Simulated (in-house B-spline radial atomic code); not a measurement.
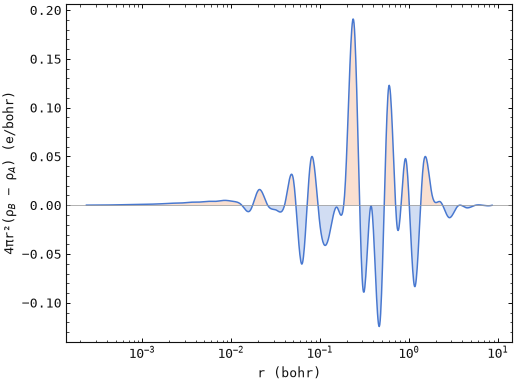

The At⁺ ion in [Xe] 4f14 5d10 6s2 6p4 (high spin) was computed by two methods: SCAN; r2SCAN. Both runs are scalar-relativistic, spin-polarised and spherical. Computed with an in-house B-spline radial code.

The plot shows the radial density of run B less that of run A; on the logarithmic r axis, areas aren't charges.

A is r2SCAN and B is SCAN.

Question: Where does the charge move between the methods?

Answer: B holds 0.049 electrons more than A where the difference is positive (most at r = 0.24 bohr) and as many fewer where it is negative (most at r = 0.47 bohr), out of 84 electrons.

Timing: of two timed runs behind this, the shorter needed 0.83 s of wall time and the longer 0.85 s, on one thread (processor not recorded).
